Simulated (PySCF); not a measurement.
F$_{4}$Ge$_{2}$S$_{2}$ (cyclo-(F2GeS)2)

The calculation's input:

```
{"job": {"kind": "uv", "xc": "PBE0", "basis": "def2-SVPD", "ip": false, "nstates": 15}, "charge": 0, "multiplicity": 1}
Ge    -0.657605     1.218672     0.210218
F     -2.250931     1.479170     0.791344
F     -0.071800     2.811838    -0.042257
S     -0.564914    -0.045024    -1.604022
Ge     0.689357    -1.241086    -0.229748
F      2.283863    -1.494942    -0.811731
F      0.110855    -2.837384     0.019498
S      0.599405     0.023087     1.582979
```

Command:

```sh
OMP_NUM_THREADS=1 python probes_run.py task.json out
```

Geometry: PBE0-D3(BJ)/def2-SVP.

Level of theory: PBE0/def2-SVPD, SCF density, gas phase in PySCF 2.14.0.

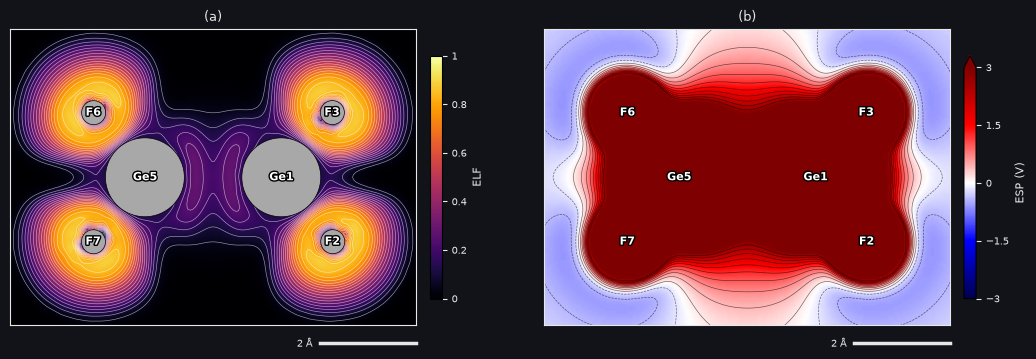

Figure 1. (a) electron localisation function; (b) electrostatic potential on the plane of atoms F2, Ge1 and F3. Grey discs cover the atomic cores in the ELF map.

**What do the fields say about this system?**

The plane passes through Ge and F nuclei.
Ge–F (1.72 Å): the ELF peaks at about 0.80 in the valence shell of F, 0.6 Å from its nucleus, and is about 0.25 at the midpoint.
The ELF also peaks beside F7, F2, F6 and F3, away from the bonds: lone-pair regions.
In this plane, outside the dense part of the molecule, the potential is most negative (−0.6 V) near F2, F3, F6 and F7.

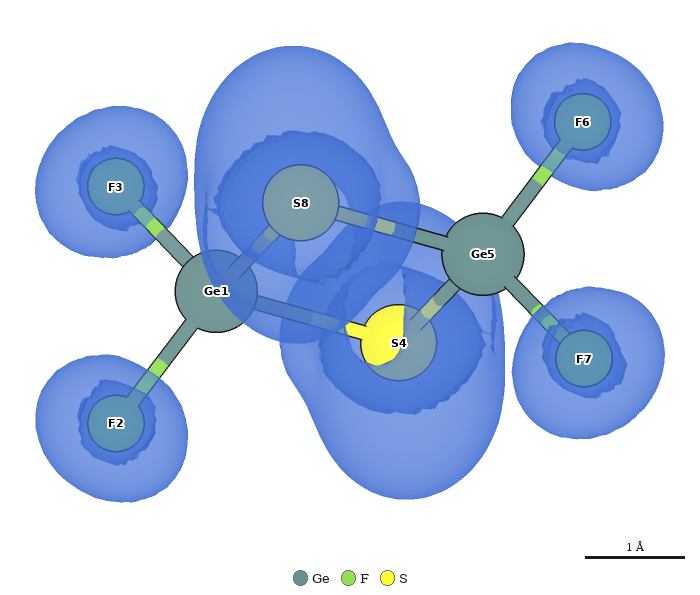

Figure 2. Isosurface of the electron localisation function at 0.75 (blue), seen at a tilt. Core shells and regions of very low density are left out.

**What do the ELF domains correspond to?**

At this value the surface marks out two regions on S in which the atom's valence shell and bonds are merged and four regions wrapped around F (the valence shell of each). Along the contacts the grid gives the following. Ge–S (2.21 Å): the ELF peaks at about 0.85 in the valence shell of S, 0.9 Å from its nucleus, and is about 0.75 at the midpoint.

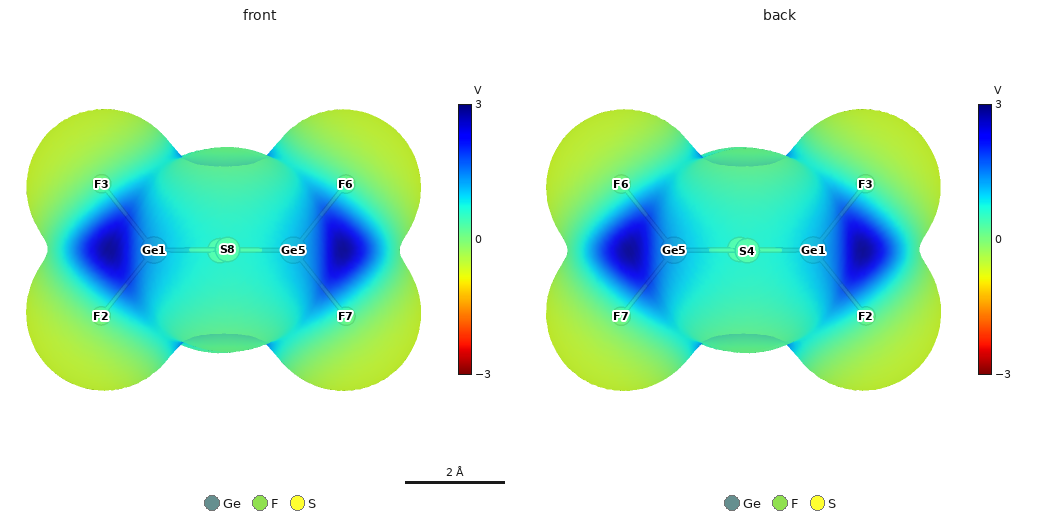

Figure 3. The molecular electrostatic potential painted on the density surface at 0.002 e/bohr³, seen from the front and from behind; red is negative and blue positive.

**Describe the electrostatic potential map.**

The most negative region (about −0.6 V) lies over F2, F3, F6 and F7, the most positive (about +2.8 V) over Ge1 and Ge5.

Timing: the TDDFT PBE0/def2-SVPD run behind this (8 atoms in its input) needed 2.8 min of wall time on one thread of AMD EPYC, with a peak memory of 1 GiB. The host was shared, so the time is rough.
